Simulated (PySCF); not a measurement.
# Spin–spin coupling calculation of C$_{5}$H$_{6}$F$_{2}$O

C$_{5}$H$_{6}$F$_{2}$O, computed with PBE0/pcSseg-1 indirect spin-spin coupling, non-relativistic, gas phase (PySCF 2.14.0).

The geometry comes from this level: GFN2-xTB.

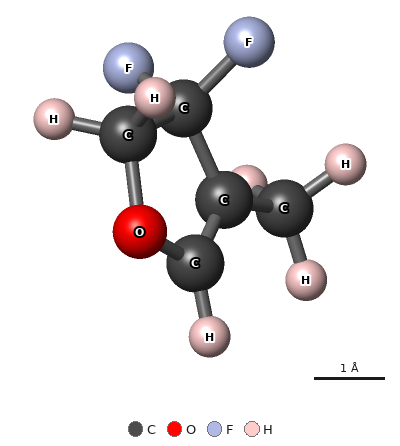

**Figure 1.** The input geometry (ball-and-stick view, seen at a tilt). Bond lengths as drawn: C–C 1.33 to 1.54 Å, C–F 1.37 Å, C–H 1.07 to 1.09 Å and C–O 1.36 to 1.42 Å.

## The input
```
{"job": {"kind": "j", "xc": "PBE0", "basis": "pcSseg-1"}, "charge": 0, "multiplicity": 1}
C     -1.934162    -0.075069     0.369007
C     -0.520888     0.220052     0.019113
C      0.048205     1.331755    -0.443136
O      1.385928     1.264588    -0.661638
C      1.819581    -0.040508    -0.313615
C      0.572360    -0.803913     0.155620
F      0.714192    -1.277213     1.430742
F      0.354246    -1.931456    -0.586726
H     -2.302573    -0.903545    -0.235359
H     -2.554274     0.799344     0.197480
H     -2.004520    -0.368156     1.416119
H     -0.400869     2.281013    -0.669720
H      2.558866     0.024269     0.488783
H      2.263233    -0.521632    -1.188837
```

The first line tells a small driver script what to run in PySCF; the rest is the geometry in Å.

Run as:
```bash
OMP_NUM_THREADS=1 python <driver script> task.json out
```

## What the program printed
```
coarse grid: 12408 points
cycle   1  E = -468.2992002643  dE =  1.326e+00  |g| = 8.248e-01  |ddm| = 3.449e+00
cycle   2  E = -468.1831673067  dE =  1.160e-01  |g| = 1.206e+00  |ddm| = 1.273e+00
cycle   3  E = -468.4138493487  dE = -2.307e-01  |g| = 1.066e-01  |ddm| = 7.933e-01
cycle   4  E = -468.4153970254  dE = -1.548e-03  |g| = 6.760e-02  |ddm| = 1.364e-01
cycle   5  E = -468.4164096370  dE = -1.013e-03  |g| = 1.501e-02  |ddm| = 6.472e-02
cycle   6  E = -468.4164569566  dE = -4.732e-05  |g| = 3.932e-03  |ddm| = 1.622e-02
cycle   7  E = -468.4164603429  dE = -3.386e-06  |g| = 7.200e-04  |ddm| = 4.261e-03
final grid: 122688 points
cycle   8  E = -468.4889207261  dE = -3.848e-05  |g| = 1.163e-02  |ddm| = 3.080e-02
cycle   9  E = -468.4888851433  dE =  3.558e-05  |g| = 1.839e-02  |ddm| = 1.941e-02
cycle  10  E = -468.4889454735  dE = -6.033e-05  |g| = 2.001e-03  |ddm| = 1.285e-02
cycle  11  E = -468.4889463865  dE = -9.129e-07  |g| = 4.195e-04  |ddm| = 1.986e-03
cycle  12  E = -468.4889464190  dE = -3.256e-08  |g| = 1.578e-04  |ddm| = 4.728e-04
cycle  13  E = -468.4889464243  dE = -5.246e-09  |g| = 2.365e-05  |ddm| = 1.364e-04
cycle  14  E = -468.4889464244  dE = -1.172e-10  |g| = 8.421e-06  |ddm| = 2.452e-05
```

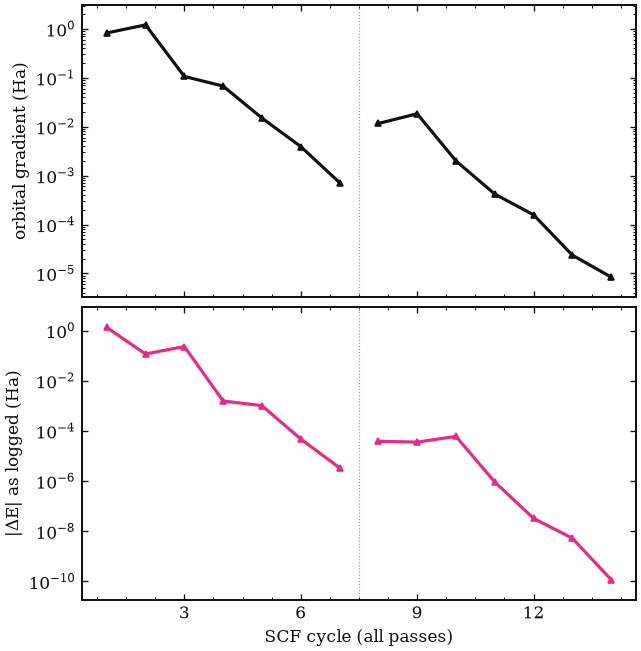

**Figure 2.** Convergence of the self-consistent field: orbital gradient and size of the energy change against the SCF cycle. The dotted line marks the change from a coarse to the final integration grid. The first 7 cycles use a coarse grid, the final grid takes over at cycle 8, and the field converges after 14 cycles in all.

```
converged SCF energy = -468.4889464244

Indirect spin-spin couplings (Hz)
  i      j    bonds     total        FC       PSO       DSO        SD
  0 C    1 C    1     61.916    62.700    -1.052     0.269         -
  0 C    2 C    2      2.345     2.558    -0.198    -0.015         -
  0 C    3 O    3      0.274    -0.050     0.278     0.046         -
  0 C    4 C    3      1.291     1.293     0.069    -0.072         -
  0 C    5 C    2     -0.560    -0.527    -0.085     0.052         -
  0 C    6 F    3     -0.510    -0.152    -0.356     0.011    -0.013
  0 C    7 F    3     -0.503    -0.148    -0.352     0.010    -0.013
  0 C    8 H    1    143.860   141.895     1.227     0.738         -
  0 C    9 H    1    142.061   140.062     1.290     0.709         -
  0 C   10 H    1    143.812   141.847     1.227     0.738         -
  0 C   11 H    3      1.503     1.564     0.025    -0.086         -
  1 C    2 C    1    106.930   114.990    -8.382     0.322         -
  1 C    3 O    2     -0.232    -1.646     1.412     0.001         -
  1 C    4 C    2      7.949     8.241    -0.358     0.066         -
  1 C    5 C    1     72.360    74.134    -2.201     0.427         -
  1 C    6 F    2     21.790    20.847    -1.382     0.150     2.174
  1 C    7 F    2     21.772    20.814    -1.373     0.149     2.182
  1 C    8 H    2    -10.395   -10.423    -0.050     0.078         -
  1 C    9 H    2     -4.967    -4.817    -0.176     0.026         -
  1 C   10 H    2    -10.411   -10.440    -0.051     0.079         -
  1 C   11 H    2      4.719     5.849    -0.773    -0.356         -
  1 C   12 H    3      0.691     0.873     0.084    -0.266         -
  1 C   13 H    3      0.704     0.887     0.085    -0.268         -
  2 C    3 O    1     16.032    11.641     4.536    -0.145         -
  2 C    4 C    2     -1.657    -1.322    -0.343     0.008         -
  2 C    5 C    2      5.086     5.719    -0.742     0.109         -
  2 C    6 F    3     10.460    10.844     1.823    -0.216    -1.990
  2 C    7 F    3     10.449    10.843     1.816    -0.216    -1.993
  2 C    8 H    3      7.936     7.999     0.209    -0.273         -
  2 C    9 H    3      4.068     4.349    -0.422     0.141         -
  2 C   10 H    3      7.932     7.996     0.209    -0.272         -
  2 C   11 H    1    183.921   183.052    -0.229     1.097         -
  2 C   12 H    3      2.596     2.818     0.180    -0.402         -
  2 C   13 H    3      2.643     2.865     0.182    -0.405         -
  3 O    4 C    1     11.026    12.004    -0.828    -0.149         -
  3 O    5 C    2      1.252     0.743     0.552    -0.042         -
  3 O    6 F    3      2.081    -2.144     4.357     0.134    -0.266
  3 O    7 F    3      2.036    -2.184     4.352     0.134    -0.266
  3 O    8 H    4     -1.430    -1.434    -0.170     0.174         -
  3 O    9 H    4      0.168    -0.011     0.029     0.149         -
  3 O   10 H    4     -1.432    -1.436    -0.170     0.174         -
  3 O   11 H    2    -16.343   -16.609     0.133     0.133         -
  3 O   12 H    2     -6.069    -5.606    -0.502     0.039         -
  3 O   13 H    2     -6.105    -5.641    -0.503     0.039         -
  4 C    5 C    1     65.790    66.955    -1.561     0.396         -
  4 C    6 F    2     29.953    31.412    -2.651     0.108     1.084
  4 C    7 F    2     29.812    31.259    -2.644     0.107     1.090
  4 C    8 H    4     -0.338    -0.279     0.205    -0.263         -
  4 C   10 H    4     -0.340    -0.281     0.204    -0.262         -
  4 C   11 H    3      6.241     6.347     0.500    -0.606         -
  4 C   12 H    1    164.138   162.983    -0.007     1.162         -
  4 C   13 H    1    164.144   162.990    -0.007     1.161         -
  5 C    6 F    1   -241.545  -244.347   -10.986     1.300    12.489
  5 C    7 F    1   -241.642  -244.402   -11.018     1.300    12.478
  5 C    8 H    3      1.814     1.834    -0.179     0.159         -
  5 C    9 H    3      5.681     5.661     0.292    -0.271         -
  5 C   10 H    3      1.810     1.830    -0.180     0.160         -
  5 C   11 H    3      6.752     6.952     0.177    -0.376         -
  5 C   12 H    2     -2.405    -2.397    -0.252     0.244         -
  5 C   13 H    2     -2.408    -2.400    -0.251     0.243         -
  6 F    7 F    2    288.717   168.205    46.576    -0.111    74.047
  6 F    8 H    4     -2.017    -1.914     0.485    -0.423    -0.165
  6 F    9 H    4     -0.657    -0.196     0.828    -1.153    -0.136
  6 F   10 H    4     -2.821    -2.606    -1.073     0.956    -0.098
  6 F   11 H    4     -0.663    -1.608     1.710    -1.489     0.725
  6 F   12 H    3     14.540    15.011    -0.659     0.860    -0.670
  6 F   13 H    3     13.884    14.763     0.453    -1.311    -0.021
  7 F    8 H    4     -2.806    -2.593    -1.065     0.949    -0.098
  7 F    9 H    4     -0.660    -0.201     0.831    -1.154    -0.136
  7 F   10 H    4     -2.016    -1.916     0.488    -0.423    -0.165
  7 F   11 H    4     -0.676    -1.621     1.709    -1.490     0.726
  7 F   12 H    3     14.000    14.882     0.455    -1.315    -0.021
  7 F   13 H    3     14.434    14.902    -0.657     0.854    -0.666
  8 H    9 H    2    -13.813   -13.689     2.425    -2.549         -
  8 H   10 H    2    -16.931   -16.903     2.265    -2.292         -
  8 H   11 H    4     -2.760    -2.556     0.945    -1.149         -
  8 H   12 H    5     -0.233     0.010     1.184    -1.428         -
  9 H   10 H    2    -13.814   -13.690     2.425    -2.549         -
 10 H   11 H    4     -2.760    -2.557     0.945    -1.149         -
 10 H   13 H    5     -0.237     0.007     1.184    -1.428         -
 11 H   12 H    4     -0.933    -0.602     1.701    -2.032         -
 11 H   13 H    4     -0.929    -0.597     1.706    -2.037         -
 12 H   13 H    2    -13.813   -13.799     1.819    -1.833         -
```

## Key numbers

| quantity | value |
| --- | --- |
| outcome | converged |
| total energy | −468.488946 hartree |
| HOMO | −6.89 eV |
| LUMO | 0.15 eV |
| dipole moment | 1.48 D |
| hardware | 1 CPU thread, shared host |
| wall time | 29 s |
| peak memory | 0.84 GiB |

## Notes

Settings chosen away from the usual ones: PBE0/pcSseg-1.

Hardware used: one thread of Arm Neoverse V2. The machine was shared with other jobs.
